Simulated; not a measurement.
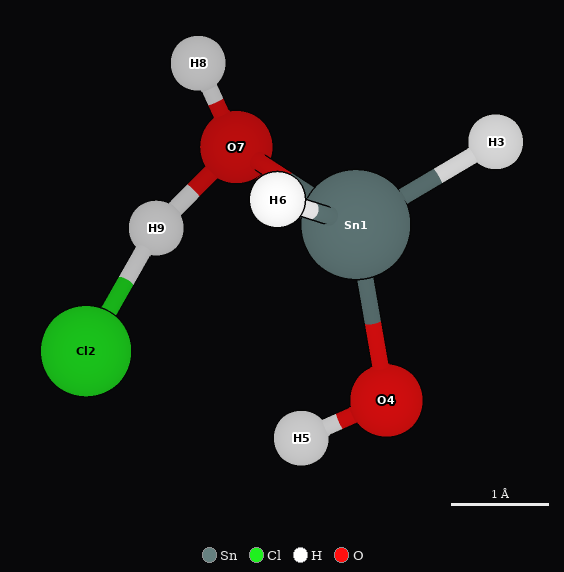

*The input geometry (ball-and-stick view, seen at a tilt; atoms are numbered from 1 in the order of the input). Sticks mark near contacts.*

## SnH5ClO2: molecular dynamics (part 1 of 2)

The run: molecular dynamics of SnH5ClO2. Method and program: RKS B3LYP-D4/def2-SVP.

It belongs to a series of runs on one base structure; here: dynamics from the highest image of the converged band. Figures and captions count atoms from 1; the log counts them from 0 in places.

## Input
```yaml
crystal:
  periodic: [false, false, false]
  atoms:
    - { symbol: Sn, position_ang: [0.324473, 0.263447, -0.440535] }
    - { symbol: Cl, position_ang: [-1.175796, 0.864674, 2.335284] }
    - { symbol: H, position_ang: [1.386007, 0.595137, -1.740412] }
    - { symbol: O, position_ang: [-1.331268, 1.251413, -0.811633] }
    - { symbol: H, position_ang: [-1.802675, 1.30856, 0.043697] }
    - { symbol: H, position_ang: [0.245794, -1.345604, 0.124045] }
    - { symbol: O, position_ang: [1.204804, 1.404653, 1.12097] }
    - { symbol: H, position_ang: [1.988295, 1.045206, 1.566072] }
    - { symbol: H, position_ang: [0.260065, 1.317915, 1.84131] }
basis:
  gaussian: { orbitals: def2-SVP }
hamiltonian:
  xc: b3lyp
  dispersion: d4
md:
  timestep: 0.5
  n_steps: 161
  ensemble: nve
  temperature: 100.0
  initial_velocities: maxwell_boltzmann
  seed: 10358
```

Run on 2 threads of Arm Neoverse V2, 24 GiB of memory available, shared host.

Launch command:
```bash
dft run input.yaml --threads 2 --pin off --max-ram 3072MiB --backend cpu --events-out ev --progress --plain --runs-dir out
```

## What the program printed
```
Engine: dft, aarch64-unknown-linux-gnu
Functional definition: B3LYP
  parameter a0 = 0.2
  parameter ax = 0.72
  parameter ac = 0.81
  exchange = (1 - a0 - ax)*slater_x + ax*b88_x + a0*exact_x
  correlation = (1 - ac)*vwn_rpa_c + ac*lyp_c
1093 factors; integrals over basis functions are off by at most 3.4e-4 eV
mean field evaluation 1: about -22516.3715 eV, gradient 6.9e1 eV
mean field evaluation 2: about -22471.6154 eV, gradient 1.6e2 eV
mean field evaluation 4: about -22524.8133 eV, gradient 1.4e1 eV
mean field evaluation 8: about -22525.1709 eV, gradient 1.8e-1 eV
mean field evaluation 16: about -22525.1710 eV, gradient 1.9e-5 eV
mean field -22525.17099383 eV, -827.7847659139 hartree, gradient 1.9e-5 eV, S^2 0.000000; 0 other end points of the search recorded, 0 dependent functions left out
the calculation of the forces begins
reference -22525.17124585 eV, -827.7847751754 hartree; 30, 30 occupied and 67, 67 virtual orbitals, 1093 factors
md step     0: t =     0.00 fs  T =   100.0 K  F+E_penalty+E_count = -22525.48514315 eV  E_kin = 0.090482 eV  conserved = -22525.39466115 eV  (27 SCF iters)
these checks for a lower state are left out or cut short: starts, cluster_reference, orbital_swaps, neighbouring_geometries, increment
1093 factors; integrals over basis functions are off by at most 3.4e-4 eV
mean field -22525.16962250 eV, -827.7847155185 hartree, gradient 7.7e-6 eV, S^2 0.000000; 0 other end points of the search recorded, 0 dependent functions left out
the calculation of the forces begins
reference -22525.16987470 eV, -827.7847247867 hartree; 30, 30 occupied and 67, 67 virtual orbitals, 1093 factors
md step     1: t =     0.50 fs  T =    98.4 K  F+E_penalty+E_count = -22525.48366397 eV  E_kin = 0.089030 eV  conserved = -22525.39463444 eV  (31 SCF iters)
[... from here on the SCF iterations and repeated set-up lines of each step are left out, up to the last step ...]
md step     2: t =     1.00 fs  T =    94.0 K  F+E_penalty+E_count = -22525.47964094 eV  E_kin = 0.085078 eV  conserved = -22525.39456304 eV  (24 SCF iters)
md step     3: t =     1.50 fs  T =    88.1 K  F+E_penalty+E_count = -22525.47418667 eV  E_kin = 0.079710 eV  conserved = -22525.39447628 eV  (25 SCF iters)
md step     4: t =     2.00 fs  T =    82.0 K  F+E_penalty+E_count = -22525.46864984 eV  E_kin = 0.074239 eV  conserved = -22525.39441037 eV  (25 SCF iters)
md step     5: t =     2.50 fs  T =    77.0 K  F+E_penalty+E_count = -22525.46405622 eV  E_kin = 0.069666 eV  conserved = -22525.39439032 eV  (24 SCF iters)
md step     6: t =     3.00 fs  T =    73.3 K  F+E_penalty+E_count = -22525.46072416 eV  E_kin = 0.066307 eV  conserved = -22525.39441684 eV  (25 SCF iters)
md step     7: t =     3.50 fs  T =    70.5 K  F+E_penalty+E_count = -22525.45825237 eV  E_kin = 0.063785 eV  conserved = -22525.39446698 eV  (25 SCF iters)
md step     8: t =     4.00 fs  T =    67.8 K  F+E_penalty+E_count = -22525.45586986 eV  E_kin = 0.061362 eV  conserved = -22525.39450799 eV  (25 SCF iters)
md step     9: t =     4.50 fs  T =    64.6 K  F+E_penalty+E_count = -22525.45293983 eV  E_kin = 0.058425 eV  conserved = -22525.39451506 eV  (24 SCF iters)
md step    10: t =     5.00 fs  T =    60.6 K  F+E_penalty+E_count = -22525.44934633 eV  E_kin = 0.054864 eV  conserved = -22525.39448275 eV  (24 SCF iters)
md step    11: t =     5.50 fs  T =    56.5 K  F+E_penalty+E_count = -22525.44558323 eV  E_kin = 0.051157 eV  conserved = -22525.39442596 eV  (24 SCF iters)
md step    12: t =     6.00 fs  T =    53.2 K  F+E_penalty+E_count = -22525.44252606 eV  E_kin = 0.048154 eV  conserved = -22525.39437192 eV  (25 SCF iters)
md step    13: t =     6.50 fs  T =    51.6 K  F+E_penalty+E_count = -22525.44101028 eV  E_kin = 0.046663 eV  conserved = -22525.39434732 eV  (23 SCF iters)
md step    14: t =     7.00 fs  T =    52.0 K  F+E_penalty+E_count = -22525.44141471 eV  E_kin = 0.047048 eV  conserved = -22525.39436664 eV  (24 SCF iters)
md step    15: t =     7.50 fs  T =    54.2 K  F+E_penalty+E_count = -22525.44343626 eV  E_kin = 0.049011 eV  conserved = -22525.39442549 eV  (25 SCF iters)
md step    16: t =     8.00 fs  T =    57.1 K  F+E_penalty+E_count = -22525.44615657 eV  E_kin = 0.051654 eV  conserved = -22525.39450290 eV  (24 SCF iters)
md step    17: t =     8.50 fs  T =    59.5 K  F+E_penalty+E_count = -22525.44837224 eV  E_kin = 0.053803 eV  conserved = -22525.39456942 eV  (24 SCF iters)
md step    18: t =     9.00 fs  T =    60.2 K  F+E_penalty+E_count = -22525.44905644 eV  E_kin = 0.054458 eV  conserved = -22525.39459858 eV  (24 SCF iters)
md step    19: t =     9.50 fs  T =    58.8 K  F+E_penalty+E_count = -22525.44776910 eV  E_kin = 0.053191 eV  conserved = -22525.39457810 eV  (24 SCF iters)
md step    20: t =    10.00 fs  T =    55.6 K  F+E_penalty+E_count = -22525.44484531 eV  E_kin = 0.050329 eV  conserved = -22525.39451586 eV  (24 SCF iters)
md step    21: t =    10.50 fs  T =    51.8 K  F+E_penalty+E_count = -22525.44126641 eV  E_kin = 0.046828 eV  conserved = -22525.39443887 eV  (28 SCF iters)
md step    22: t =    11.00 fs  T =    48.5 K  F+E_penalty+E_count = -22525.43823846 eV  E_kin = 0.043857 eV  conserved = -22525.39438158 eV  (24 SCF iters)
md step    23: t =    11.50 fs  T =    46.7 K  F+E_penalty+E_count = -22525.43665538 eV  E_kin = 0.042286 eV  conserved = -22525.39436956 eV  (25 SCF iters)
md step    24: t =    12.00 fs  T =    46.8 K  F+E_penalty+E_count = -22525.43670963 eV  E_kin = 0.042305 eV  conserved = -22525.39440466 eV  (25 SCF iters)
md step    25: t =    12.50 fs  T =    48.0 K  F+E_penalty+E_count = -22525.43786542 eV  E_kin = 0.043401 eV  conserved = -22525.39446422 eV  (25 SCF iters)
md step    26: t =    13.00 fs  T =    49.4 K  F+E_penalty+E_count = -22525.43920594 eV  E_kin = 0.044691 eV  conserved = -22525.39451454 eV  (25 SCF iters)
md step    27: t =    13.50 fs  T =    50.2 K  F+E_penalty+E_count = -22525.43995046 eV  E_kin = 0.045421 eV  conserved = -22525.39452991 eV  (25 SCF iters)
md step    28: t =    14.00 fs  T =    50.1 K  F+E_penalty+E_count = -22525.43985251 eV  E_kin = 0.045347 eV  conserved = -22525.39450529 eV  (25 SCF iters)
md step    29: t =    14.50 fs  T =    49.5 K  F+E_penalty+E_count = -22525.43928259 eV  E_kin = 0.044826 eV  conserved = -22525.39445685 eV  (25 SCF iters)
md step    30: t =    15.00 fs  T =    49.3 K  F+E_penalty+E_count = -22525.43898227 eV  E_kin = 0.044570 eV  conserved = -22525.39441202 eV  (25 SCF iters)
md step    31: t =    15.50 fs  T =    50.0 K  F+E_penalty+E_count = -22525.43964032 eV  E_kin = 0.045245 eV  conserved = -22525.39439542 eV  (25 SCF iters)
md step    32: t =    16.00 fs  T =    52.0 K  F+E_penalty+E_count = -22525.44150884 eV  E_kin = 0.047091 eV  conserved = -22525.39441756 eV  (25 SCF iters)
md step    33: t =    16.50 fs  T =    55.0 K  F+E_penalty+E_count = -22525.44423717 eV  E_kin = 0.049766 eV  conserved = -22525.39447095 eV  (25 SCF iters)
md step    34: t =    17.00 fs  T =    58.0 K  F+E_penalty+E_count = -22525.44698634 eV  E_kin = 0.052452 eV  conserved = -22525.39453409 eV  (31 SCF iters)
md step    35: t =    17.50 fs  T =    59.9 K  F+E_penalty+E_count = -22525.44876396 eV  E_kin = 0.054183 eV  conserved = -22525.39458130 eV  (32 SCF iters)
md step    36: t =    18.00 fs  T =    59.9 K  F+E_penalty+E_count = -22525.44883469 eV  E_kin = 0.054243 eV  conserved = -22525.39459122 eV  (32 SCF iters)
md step    37: t =    18.50 fs  T =    58.0 K  F+E_penalty+E_count = -22525.44705123 eV  E_kin = 0.052495 eV  conserved = -22525.39455648 eV  (32 SCF iters)
md step    38: t =    19.00 fs  T =    54.7 K  F+E_penalty+E_count = -22525.44396672 eV  E_kin = 0.049479 eV  conserved = -22525.39448791 eV  (32 SCF iters)
md step    39: t =    19.50 fs  T =    51.1 K  F+E_penalty+E_count = -22525.44065976 eV  E_kin = 0.046247 eV  conserved = -22525.39441275 eV  (25 SCF iters)
md step    40: t =    20.00 fs  T =    48.6 K  F+E_penalty+E_count = -22525.43830673 eV  E_kin = 0.043943 eV  conserved = -22525.39436402 eV  (25 SCF iters)
md step    41: t =    20.50 fs  T =    47.9 K  F+E_penalty+E_count = -22525.43767182 eV  E_kin = 0.043308 eV  conserved = -22525.39436379 eV  (25 SCF iters)
md step    42: t =    21.00 fs  T =    49.0 K  F+E_penalty+E_count = -22525.43877000 eV  E_kin = 0.044360 eV  conserved = -22525.39440977 eV  (25 SCF iters)
md step    43: t =    21.50 fs  T =    51.3 K  F+E_penalty+E_count = -22525.44090176 eV  E_kin = 0.046425 eV  conserved = -22525.39447626 eV  (28 SCF iters)
md step    44: t =    22.00 fs  T =    53.6 K  F+E_penalty+E_count = -22525.44305105 eV  E_kin = 0.048523 eV  conserved = -22525.39452764 eV  (25 SCF iters)
md step    45: t =    22.50 fs  T =    55.1 K  F+E_penalty+E_count = -22525.44442811 eV  E_kin = 0.049889 eV  conserved = -22525.39453893 eV  (25 SCF iters)
md step    46: t =    23.00 fs  T =    55.6 K  F+E_penalty+E_count = -22525.44485569 eV  E_kin = 0.050348 eV  conserved = -22525.39450773 eV  (25 SCF iters)
md step    47: t =    23.50 fs  T =    55.7 K  F+E_penalty+E_count = -22525.44481105 eV  E_kin = 0.050358 eV  conserved = -22525.39445300 eV  (25 SCF iters)
md step    48: t =    24.00 fs  T =    56.1 K  F+E_penalty+E_count = -22525.44513664 eV  E_kin = 0.050733 eV  conserved = -22525.39440397 eV  (23 SCF iters)
md step    49: t =    24.50 fs  T =    57.7 K  F+E_penalty+E_count = -22525.44659392 eV  E_kin = 0.052210 eV  conserved = -22525.39438436 eV  (24 SCF iters)
md step    50: t =    25.00 fs  T =    60.9 K  F+E_penalty+E_count = -22525.44949103 eV  E_kin = 0.055088 eV  conserved = -22525.39440304 eV  (25 SCF iters)
md step    51: t =    25.50 fs  T =    65.3 K  F+E_penalty+E_count = -22525.45354033 eV  E_kin = 0.059088 eV  conserved = -22525.39445205 eV  (25 SCF iters)
md step    52: t =    26.00 fs  T =    70.1 K  F+E_penalty+E_count = -22525.45797888 eV  E_kin = 0.063467 eV  conserved = -22525.39451196 eV  (25 SCF iters)
md step    53: t =    26.50 fs  T =    74.4 K  F+E_penalty+E_count = -22525.46187247 eV  E_kin = 0.067313 eV  conserved = -22525.39455988 eV  (25 SCF iters)
md step    54: t =    27.00 fs  T =    77.2 K  F+E_penalty+E_count = -22525.46447497 eV  E_kin = 0.069897 eV  conserved = -22525.39457803 eV  (24 SCF iters)
md step    55: t =    27.50 fs  T =    78.4 K  F+E_penalty+E_count = -22525.46551320 eV  E_kin = 0.070955 eV  conserved = -22525.39455853 eV  (24 SCF iters)
md step    56: t =    28.00 fs  T =    78.2 K  F+E_penalty+E_count = -22525.46530100 eV  E_kin = 0.070792 eV  conserved = -22525.39450877 eV  (24 SCF iters)
md step    57: t =    28.50 fs  T =    77.5 K  F+E_penalty+E_count = -22525.46461783 eV  E_kin = 0.070168 eV  conserved = -22525.39445013 eV  (24 SCF iters)
md step    58: t =    29.00 fs  T =    77.3 K  F+E_penalty+E_count = -22525.46437055 eV  E_kin = 0.069960 eV  conserved = -22525.39441044 eV  (24 SCF iters)
md step    59: t =    29.50 fs  T =    78.2 K  F+E_penalty+E_count = -22525.46516489 eV  E_kin = 0.070755 eV  conserved = -22525.39440991 eV  (24 SCF iters)
md step    60: t =    30.00 fs  T =    80.2 K  F+E_penalty+E_count = -22525.46699978 eV  E_kin = 0.072551 eV  conserved = -22525.39444864 eV  (24 SCF iters)
md step    61: t =    30.50 fs  T =    82.6 K  F+E_penalty+E_count = -22525.46926795 eV  E_kin = 0.074762 eV  conserved = -22525.39450568 eV  (24 SCF iters)
md step    62: t =    31.00 fs  T =    84.6 K  F+E_penalty+E_count = -22525.47107733 eV  E_kin = 0.076526 eV  conserved = -22525.39455121 eV  (25 SCF iters)
md step    63: t =    31.50 fs  T =    85.3 K  F+E_penalty+E_count = -22525.47170982 eV  E_kin = 0.077146 eV  conserved = -22525.39456348 eV  (25 SCF iters)
md step    64: t =    32.00 fs  T =    84.5 K  F+E_penalty+E_count = -22525.47095596 eV  E_kin = 0.076416 eV  conserved = -22525.39454032 eV  (24 SCF iters)
md step    65: t =    32.50 fs  T =    82.5 K  F+E_penalty+E_count = -22525.46915419 eV  E_kin = 0.074657 eV  conserved = -22525.39449752 eV  (24 SCF iters)
md step    66: t =    33.00 fs  T =    80.1 K  F+E_penalty+E_count = -22525.46695224 eV  E_kin = 0.072494 eV  conserved = -22525.39445825 eV  (28 SCF iters)
md step    67: t =    33.50 fs  T =    77.9 K  F+E_penalty+E_count = -22525.46495377 eV  E_kin = 0.070514 eV  conserved = -22525.39443991 eV  (24 SCF iters)
md step    68: t =    34.00 fs  T =    76.3 K  F+E_penalty+E_count = -22525.46344401 eV  E_kin = 0.068996 eV  conserved = -22525.39444758 eV  (24 SCF iters)
md step    69: t =    34.50 fs  T =    75.0 K  F+E_penalty+E_count = -22525.46230585 eV  E_kin = 0.067832 eV  conserved = -22525.39447402 eV  (25 SCF iters)
md step    70: t =    35.00 fs  T =    73.6 K  F+E_penalty+E_count = -22525.46112698 eV  E_kin = 0.066622 eV  conserved = -22525.39450502 eV  (25 SCF iters)
md step    71: t =    35.50 fs  T =    71.7 K  F+E_penalty+E_count = -22525.45942135 eV  E_kin = 0.064896 eV  conserved = -22525.39452545 eV  (25 SCF iters)
md step    72: t =    36.00 fs  T =    68.9 K  F+E_penalty+E_count = -22525.45687169 eV  E_kin = 0.062348 eV  conserved = -22525.39452350 eV  (25 SCF iters)
md step    73: t =    36.50 fs  T =    65.2 K  F+E_penalty+E_count = -22525.45351808 eV  E_kin = 0.059024 eV  conserved = -22525.39449436 eV  (25 SCF iters)
md step    74: t =    37.00 fs  T =    61.2 K  F+E_penalty+E_count = -22525.44983022 eV  E_kin = 0.055387 eV  conserved = -22525.39444347 eV  (25 SCF iters)
md step    75: t =    37.50 fs  T =    57.7 K  F+E_penalty+E_count = -22525.44661465 eV  E_kin = 0.052227 eV  conserved = -22525.39438746 eV  (25 SCF iters)
md step    76: t =    38.00 fs  T =    55.7 K  F+E_penalty+E_count = -22525.44474947 eV  E_kin = 0.050400 eV  conserved = -22525.39434950 eV  (24 SCF iters)
md step    77: t =    38.50 fs  T =    55.8 K  F+E_penalty+E_count = -22525.44482583 eV  E_kin = 0.050478 eV  conserved = -22525.39434822 eV  (24 SCF iters)
md step    78: t =    39.00 fs  T =    58.0 K  F+E_penalty+E_count = -22525.44686535 eV  E_kin = 0.052479 eV  conserved = -22525.39438622 eV  (25 SCF iters)
md step    79: t =    39.50 fs  T =    61.7 K  F+E_penalty+E_count = -22525.45028492 eV  E_kin = 0.055838 eV  conserved = -22525.39444673 eV  (25 SCF iters)
md step    80: t =    40.00 fs  T =    65.9 K  F+E_penalty+E_count = -22525.45415375 eV  E_kin = 0.059651 eV  conserved = -22525.39450289 eV  (25 SCF iters)
md step    81: t =    40.50 fs  T =    69.7 K  F+E_penalty+E_count = -22525.45760343 eV  E_kin = 0.063070 eV  conserved = -22525.39453323 eV  (25 SCF iters)
md step    82: t =    41.00 fs  T =    72.5 K  F+E_penalty+E_count = -22525.46015823 eV  E_kin = 0.065626 eV  conserved = -22525.39453270 eV  (32 SCF iters)
md step    83: t =    41.50 fs  T =    74.4 K  F+E_penalty+E_count = -22525.46182060 eV  E_kin = 0.067309 eV  conserved = -22525.39451189 eV  (32 SCF iters)
md step    84: t =    42.00 fs  T =    75.6 K  F+E_penalty+E_count = -22525.46291643 eV  E_kin = 0.068429 eV  conserved = -22525.39448754 eV  (32 SCF iters)
md step    85: t =    42.50 fs  T =    76.7 K  F+E_penalty+E_count = -22525.46383857 eV  E_kin = 0.069366 eV  conserved = -22525.39447254 eV  (25 SCF iters)
md step    86: t =    43.00 fs  T =    77.8 K  F+E_penalty+E_count = -22525.46484322 eV  E_kin = 0.070372 eV  conserved = -22525.39447105 eV  (25 SCF iters)
md step    87: t =    43.50 fs  T =    79.0 K  F+E_penalty+E_count = -22525.46597584 eV  E_kin = 0.071496 eV  conserved = -22525.39448016 eV  (24 SCF iters)
md step    88: t =    44.00 fs  T =    80.3 K  F+E_penalty+E_count = -22525.46711043 eV  E_kin = 0.072616 eV  conserved = -22525.39449409 eV  (28 SCF iters)
md step    89: t =    44.50 fs  T =    81.3 K  F+E_penalty+E_count = -22525.46804309 eV  E_kin = 0.073537 eV  conserved = -22525.39450605 eV  (24 SCF iters)
md step    90: t =    45.00 fs  T =    81.9 K  F+E_penalty+E_count = -22525.46859894 eV  E_kin = 0.074089 eV  conserved = -22525.39450990 eV  (24 SCF iters)
md step    91: t =    45.50 fs  T =    82.0 K  F+E_penalty+E_count = -22525.46873094 eV  E_kin = 0.074230 eV  conserved = -22525.39450132 eV  (24 SCF iters)
md step    92: t =    46.00 fs  T =    81.9 K  F+E_penalty+E_count = -22525.46859065 eV  E_kin = 0.074111 eV  conserved = -22525.39447962 eV  (24 SCF iters)
md step    93: t =    46.50 fs  T =    81.9 K  F+E_penalty+E_count = -22525.46853122 eV  E_kin = 0.074080 eV  conserved = -22525.39445161 eV  (24 SCF iters)
md step    94: t =    47.00 fs  T =    82.4 K  F+E_penalty+E_count = -22525.46899428 eV  E_kin = 0.074563 eV  conserved = -22525.39443144 eV  (24 SCF iters)
md step    95: t =    47.50 fs  T =    83.8 K  F+E_penalty+E_count = -22525.47028934 eV  E_kin = 0.075855 eV  conserved = -22525.39443400 eV  (25 SCF iters)
md step    96: t =    48.00 fs  T =    86.1 K  F+E_penalty+E_count = -22525.47236957 eV  E_kin = 0.077905 eV  conserved = -22525.39446452 eV  (25 SCF iters)
md step    97: t =    48.50 fs  T =    88.7 K  F+E_penalty+E_count = -22525.47475894 eV  E_kin = 0.080247 eV  conserved = -22525.39451219 eV  (25 SCF iters)
md step    98: t =    49.00 fs  T =    90.8 K  F+E_penalty+E_count = -22525.47671758 eV  E_kin = 0.082162 eV  conserved = -22525.39455556 eV  (25 SCF iters)
md step    99: t =    49.50 fs  T =    91.7 K  F+E_penalty+E_count = -22525.47756881 eV  E_kin = 0.082994 eV  conserved = -22525.39457523 eV  (25 SCF iters)
md step   100: t =    50.00 fs  T =    91.1 K  F+E_penalty+E_count = -22525.47699617 eV  E_kin = 0.082431 eV  conserved = -22525.39456474 eV  (25 SCF iters)
md step   101: t =    50.50 fs  T =    89.1 K  F+E_penalty+E_count = -22525.47514759 eV  E_kin = 0.080616 eV  conserved = -22525.39453170 eV  (24 SCF iters)
md step   102: t =    51.00 fs  T =    86.2 K  F+E_penalty+E_count = -22525.47252538 eV  E_kin = 0.078035 eV  conserved = -22525.39449074 eV  (24 SCF iters)
md step   103: t =    51.50 fs  T =    83.2 K  F+E_penalty+E_count = -22525.46976435 eV  E_kin = 0.075310 eV  conserved = -22525.39445484 eV  (24 SCF iters)
md step   104: t =    52.00 fs  T =    80.7 K  F+E_penalty+E_count = -22525.46742417 eV  E_kin = 0.072992 eV  conserved = -22525.39443219 eV  (24 SCF iters)
md step   105: t =    52.50 fs  T =    78.9 K  F+E_penalty+E_count = -22525.46585906 eV  E_kin = 0.071434 eV  conserved = -22525.39442550 eV  (24 SCF iters)
md step   106: t =    53.00 fs  T =    78.2 K  F+E_penalty+E_count = -22525.46517060 eV  E_kin = 0.070737 eV  conserved = -22525.39443385 eV  (24 SCF iters)
md step   107: t =    53.50 fs  T =    78.2 K  F+E_penalty+E_count = -22525.46522417 eV  E_kin = 0.070771 eV  conserved = -22525.39445293 eV  (24 SCF iters)
md step   108: t =    54.00 fs  T =    78.7 K  F+E_penalty+E_count = -22525.46572242 eV  E_kin = 0.071248 eV  conserved = -22525.39447490 eV  (25 SCF iters)
md step   109: t =    54.50 fs  T =    79.4 K  F+E_penalty+E_count = -22525.46633215 eV  E_kin = 0.071842 eV  conserved = -22525.39449048 eV  (25 SCF iters)
md step   110: t =    55.00 fs  T =    79.9 K  F+E_penalty+E_count = -22525.46683214 eV  E_kin = 0.072340 eV  conserved = -22525.39449255 eV  (25 SCF iters)
md step   111: t =    55.50 fs  T =    80.4 K  F+E_penalty+E_count = -22525.46721614 eV  E_kin = 0.072734 eV  conserved = -22525.39448195 eV  (28 SCF iters)
md step   112: t =    56.00 fs  T =    80.9 K  F+E_penalty+E_count = -22525.46767554 eV  E_kin = 0.073208 eV  conserved = -22525.39446791 eV  (25 SCF iters)
md step   113: t =    56.50 fs  T =    81.8 K  F+E_penalty+E_count = -22525.46845399 eV  E_kin = 0.073991 eV  conserved = -22525.39446259 eV  (25 SCF iters)
md step   114: t =    57.00 fs  T =    83.1 K  F+E_penalty+E_count = -22525.46966419 eV  E_kin = 0.075193 eV  conserved = -22525.39447092 eV  (25 SCF iters)
md step   115: t =    57.50 fs  T =    84.8 K  F+E_penalty+E_count = -22525.47121142 eV  E_kin = 0.076726 eV  conserved = -22525.39448587 eV  (25 SCF iters)
md step   116: t =    58.00 fs  T =    86.6 K  F+E_penalty+E_count = -22525.47289377 eV  E_kin = 0.078400 eV  conserved = -22525.39449407 eV  (25 SCF iters)
md step   117: t =    58.50 fs  T =    88.5 K  F+E_penalty+E_count = -22525.47459786 eV  E_kin = 0.080110 eV  conserved = -22525.39448743 eV  (25 SCF iters)
```

Timing: the B3LYP-D4/def2-SVP dynamics run behind this (9 atoms in its input) took 5.9 min (wall time) on 2 threads of Arm Neoverse V2. The machine was shared, so the time is rough. The program was a development build.
